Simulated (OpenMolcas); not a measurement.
# Si2H6 (disilane), step by step

Aim: a single-point energy (HF/ANO-XS-MB), then the excited states (CASSCF(2,2)/ANO-XS-VDZ), then the vertical excitations (CASPT2(2,2)/ANO-XS-VDZ) of Si2H6 (disilane). 

The calculation is run with OpenMolcas 26.06.

### Step 1. The structure to begin with

The species is Si2H6 (8 atoms), meant as a singlet with charge 0. As SMILES, `[SiH3][SiH3]`. Geometry: relaxed at PBE0-D4/def2-TZVP.

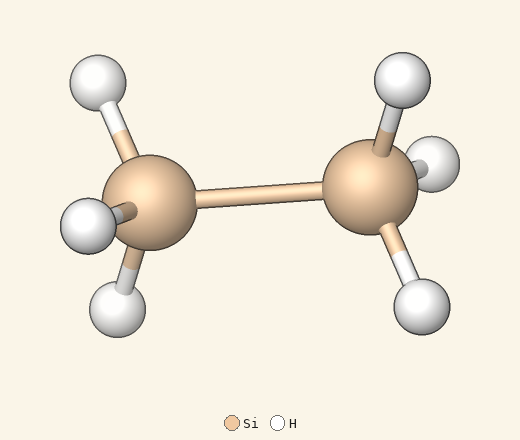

The structure, seen from a chosen angle (silicon light orange, hydrogen white).

### Step 2. The energy at HF/ANO-XS-MB (DKH2) (run 1)

The input, step1.inp:

```
&GATEWAY
COORD
8
angstrom
Si      -0.340500       0.490200      -1.004900
Si       0.363500      -0.504400       0.991000
H        0.833900       0.948200      -1.794900
H       -1.112900      -0.483900      -1.821900
H       -1.208000       1.664100      -0.717900
H        1.139000       0.468600       1.806300
H        1.228100      -1.680500       0.704000
H       -0.811000      -0.959200       1.782600
BASIS = ANO-XS-MB
GROUP = NoSym
&SEWARD
RELATIVISTIC = R02E00
&SCF
PRORBITALS = 0
```

Launch:

```sh
export MOLCAS_MEM=1860
pymolcas step1.inp > step1.log
```

Output:

```text
--- Start Module: gateway ---
[...]
--- Stop Module: gateway /rc=_RC_ALL_IS_WELL_ ---
--- Start Module: seward ---
[...]
      Basis functions           24
--- Stop Module: seward /rc=_RC_ALL_IS_WELL_ ---
--- Start Module: scf ---
[...]
       Convergence after   7 Iterations
[...]
::    Total SCF energy                               -582.3247481775
[...]
      Total spin, S                                     0.0000000000
[...]
      Total electronic charge=   34.000000
      Total            charge=   -0.000000
[...]
      Dipole Moment (debye):
      Origin of the operator (angstrom)=    0.0115   -0.0071   -0.0070
                   X= -2.3656E-05               Y=  3.9078E-05               Z=  4.1066E-06           Total=  4.5865E-05
      Quadrupole Moment (debye*angstrom):
[...]
--- Stop Module: scf /rc=_RC_ALL_IS_WELL_ ---
[...]
```

Wall time 1.5 s (1 thread of Arm Neoverse V2, shared host); peak memory 0.37 GiB.

### Step 3. The excited states at CASSCF(2,2)/ANO-XS-VDZ (DKH2, 3 states averaged) (run 2)

The input, step2.input:

```
* H6Si2 CASSCF
>>> EXPORT MOLCAS_PRINT=2

&GATEWAY
  Coord
  8
  angstrom
  Si      -0.340500       0.490200      -1.004900
  Si       0.363500      -0.504400       0.991000
  H        0.833900       0.948200      -1.794900
  H       -1.112900      -0.483900      -1.821900
  H       -1.208000       1.664100      -0.717900
  H        1.139000       0.468600       1.806300
  H        1.228100      -1.680500       0.704000
  H       -0.811000      -0.959200       1.782600
  Basis=ANO-XS-MB
  Group=NoSym

&SEWARD
  Relativistic=R02E00

&RASSCF
  FileOrb=$CurrDir/step1.ScfOrb
  Spin=1
  Nactel=2 0 0
  Inactive=16
  Ras2=2
  CIRoot=3 3 1
  OrbListing=Nothing
>>> COPY $Project.RunFile RUNFIL1
>>> COPY $Project.RasOrb INPORB

&GATEWAY
  Coord
  8
  angstrom
  Si      -0.340500       0.490200      -1.004900
  Si       0.363500      -0.504400       0.991000
  H        0.833900       0.948200      -1.794900
  H       -1.112900      -0.483900      -1.821900
  H       -1.208000       1.664100      -0.717900
  H        1.139000       0.468600       1.806300
  H        1.228100      -1.680500       0.704000
  H       -0.811000      -0.959200       1.782600
  Basis=ANO-XS-VDZ
  Group=NoSym

&SEWARD
  Relativistic=R02E00
>>> COPY $Project.RunFile RUNFIL2

&EXPBAS

&RASSCF
  FileOrb=$Project.ExpOrb
  Spin=1
  Nactel=2 0 0
  Inactive=16
  Ras2=2
  CIRoot=3 3 1
  OrbListing=Nothing
```

Launch:

```sh
export MOLCAS_MEM=1860
pymolcas step2.input > step2.log
```

Output:

```text
--- Start Module: gateway ---
[...]
--- Stop Module: gateway /rc=_RC_ALL_IS_WELL_ ---
[...]
      Basis functions           24
[...]
      Number of active orbitals                  2
[...]
      Spin quantum number                      0.0
[...]
      Active orbitals                            2
[...]
      Number of CSFs                             3
[...]
      Number of root(s) required                 3
[...]
      Convergence after 13 iterations
[...]
      printout of CI-coefficients larger than  0.05 for root  1
      energy=    -582.329557
      conf/sym  11     Coeff  Weight
             1  20   0.77296 0.59747
             2  ud   0.61969 0.38402
             3  02   0.13606 0.01851
[...]
      Natural orbitals and occupation numbers for root  1
      sym 1:   1.984802   0.015198
      Natural orbitals and occupation numbers for root  2
      sym 1:   1.000000   1.000000
      Natural orbitals and occupation numbers for root  3
      sym 1:   0.015198   1.984802
      ************************************************************************************************************************
      *                                                    Final results                                                     *
[...]
::    RASSCF root number  1 Total energy:   -582.32955660
::    RASSCF root number  2 Total energy:   -581.90669838
::    RASSCF root number  3 Total energy:   -581.59239290
[...]
      Basis functions           38
[...]
--- Start Module: expbas ---
[...]
--- Stop Module: expbas /rc=_RC_ALL_IS_WELL_ ---
--- Start Module: rasscf ---
[...]
      Convergence after 17 iterations
[...]
      Natural orbitals and occupation numbers for root  1
      sym 1:   0.008970   1.991030
      Natural orbitals and occupation numbers for root  2
      sym 1:   1.000002   0.999998
      Natural orbitals and occupation numbers for root  3
      sym 1:   1.991030   0.008970
      ************************************************************************************************************************
      *                                                    Final results                                                     *
[...]
::    RASSCF root number  1 Total energy:   -582.42843083
::    RASSCF root number  2 Total energy:   -582.05013495
::    RASSCF root number  3 Total energy:   -581.73650752
[...]
      Total electronic charge=   34.000000
      Total            charge=   -0.000000
[...]
      Dipole Moment (debye):
      Origin of the operator (angstrom)=    0.0115   -0.0071   -0.0070
                   X= -1.7817E-04               Y=  2.6847E-04               Z=  7.2124E-05           Total=  3.3019E-04
      Quadrupole Moment (debye*angstrom):
[...]
--- Stop Module: rasscf /rc=_RC_ALL_IS_WELL_ ---
[...]
```

Run time: 4.8 s. Hardware: 1 thread of Arm Neoverse V2, shared host; peak memory 0.38 GiB.

The roots found:

```csv
excited state,energy (eV)
1,10.294
2,18.828
```

### Step 4. The vertical excitations at CASPT2(2,2)/ANO-XS-VDZ (DKH2, ipea shift 0.25 Eh, pt2 variant MS, 3 states averaged) (run 3)

The input, step3.input:

```
&GATEWAY
  Coord
  8
  angstrom
  Si      -0.340500       0.490200      -1.004900
  Si       0.363500      -0.504400       0.991000
  H        0.833900       0.948200      -1.794900
  H       -1.112900      -0.483900      -1.821900
  H       -1.208000       1.664100      -0.717900
  H        1.139000       0.468600       1.806300
  H        1.228100      -1.680500       0.704000
  H       -0.811000      -0.959200       1.782600
  Basis=ANO-XS-VDZ
  Group=NoSym

&SEWARD
  Relativistic=R02E00

&RASSCF
  FileOrb=$CurrDir/step2.RasOrb
  Spin=1
  Nactel=2 0 0
  Inactive=16
  Ras2=2
  CIRoot=3 3 1
  OrbListing=Nothing

&CASPT2
  Multistate=all
  Imaginary=0.2

&RASSI
  NrOfJobIphs=1 all
  IphNames
  JOBMIX
  EJob
```

Launch:

```sh
export MOLCAS_MEM=1860
pymolcas step3.input > step3.log
```

Output:

```text
--- Start Module: gateway ---
[...]
--- Stop Module: gateway /rc=_RC_ALL_IS_WELL_ ---
[...]
      Basis functions           38
[...]
      Number of active orbitals                  2
[...]
      Spin quantum number                      0.0
[...]
      Active orbitals                            2
[...]
      Number of CSFs                             3
[...]
      Number of root(s) required                 3
[...]
      Convergence after  4 iterations
[...]
      printout of CI-coefficients larger than  0.05 for root  1
      energy=    -582.428431
      conf/sym  11     Coeff  Weight
             2  ud   0.42052 0.17684
             3  02   0.90697 0.82259
[...]
      Natural orbitals and occupation numbers for root  1
      sym 1:   0.008970   1.991030
      Natural orbitals and occupation numbers for root  2
      sym 1:   1.000002   0.999998
      Natural orbitals and occupation numbers for root  3
      sym 1:   1.991030   0.008970
      ************************************************************************************************************************
      *                                                    Final results                                                     *
[...]
::    RASSCF root number  1 Total energy:   -582.42843081
::    RASSCF root number  2 Total energy:   -582.05013499
[...]
      Total electronic charge=   34.000000
      Total            charge=   -0.000000
[...]
      Dipole Moment (debye):
      Origin of the operator (angstrom)=    0.0115   -0.0071   -0.0070
                   X= -1.7842E-04               Y=  2.6896E-04               Z=  7.2998E-05           Total=  3.3091E-04
      Quadrupole Moment (debye*angstrom):
[...]
--- Start Module: caspt2 ---
[...]
::    MS-CASPT2 Root  3     Total energy:   -581.90645542
[...]
--- Stop Module: caspt2 /rc=_RC_ALL_IS_WELL_ ---
--- Start Module: rassi ---
[...]
 ###    WARNING: EJOB used when HEFF is available, possible                  ###
 ###    extra interaction between states is ignored!                         ###
 ###############################################################################
[...]
::    RASSI State    1     Total energy:    -582.55519661675544
::    RASSI State    2     Total energy:    -582.19814942033895
::    RASSI State    3     Total energy:    -581.90645542122365
[...]
  SPIN-FREE ENERGIES:
  (Shifted by EMIN (a.u.) =       -582.5551966168)
 SF State       Relative EMIN(au)   Rel lowest level(eV)    D:o, cm**(-1)
     1             0.0000000000        0.0000000000              0.0000
     2             0.3570471964        9.7157491697          78362.8018
     3             0.6487411955       17.6531472453         142382.2347
[...]
--- Stop Module: rassi /rc=_RC_ALL_IS_WELL_ ---
[...]
```

It took 2.6 s on 1 thread of Arm Neoverse V2, shared host; peak memory 0.38 GiB.

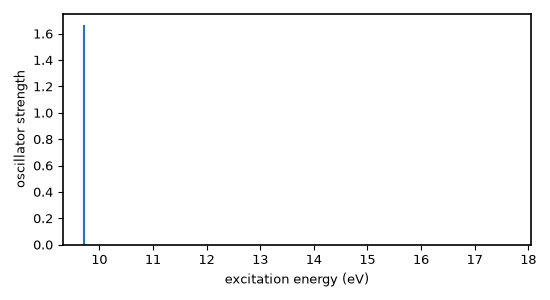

Vertical excitations as sticks.

The roots found:

```csv
excited state,energy (eV),strength
1,9.716,1.6700
2,17.653,0.0000
```

### Step 5. Results

| quantity | value |
| --- | --- |
| run 1, HF/ANO-XS-MB: total energy | -582.32475 Eh |
| run 1, HF/ANO-XS-MB: dipole moment | 0.00 D |
| run 1, HF/ANO-XS-MB: HOMO energy | -12.42 eV |
| run 1, HF/ANO-XS-MB: LUMO energy | 4.11 eV |
| run 1, HF/ANO-XS-MB: HOMO–LUMO gap | 16.52 eV |
| run 2, CASSCF(2,2)/ANO-XS-VDZ: energy of the lowest of 3 roots | -582.42843 Eh |
| run 2, CASSCF(2,2)/ANO-XS-VDZ: dipole moment (CASSCF density) | 0.00 D |
| run 2, CASSCF(2,2)/ANO-XS-VDZ: lowest excitation energy within this active space | 10.29 eV |
| run 3, CASPT2(2,2)/ANO-XS-VDZ: energy of the lowest of 3 roots | -582.55520 Eh |
| run 3, CASPT2(2,2)/ANO-XS-VDZ: dipole moment (CASSCF density) | 0.00 D |
| run 3, CASPT2(2,2)/ANO-XS-VDZ: lowest excitation energy within this active space | 9.72 eV |

**Reading.** Mulliken charges (run 1, HF/ANO-XS-MB) run from -0.07 on H3 to +0.22 on Si1; they depend strongly on the basis. The orbitals (run 2, CASSCF(2,2)/ANO-XS-VDZ) are averaged over several states, so each root lies above its own optimum (it can stand above Hartree-Fock), and forces and dipoles share that bias. The basis has no diffuse functions, so Rydberg states are missing or pushed up, and the true lowest state may lie lower. The orbitals (run 3, CASPT2(2,2)/ANO-XS-VDZ) are averaged over several states, so each root lies above its own optimum (it can stand above Hartree-Fock), and forces and dipoles share that bias. The brightest of the 2 transitions from the ground state lies at 9.72 eV (128 nm, f = 1.670).
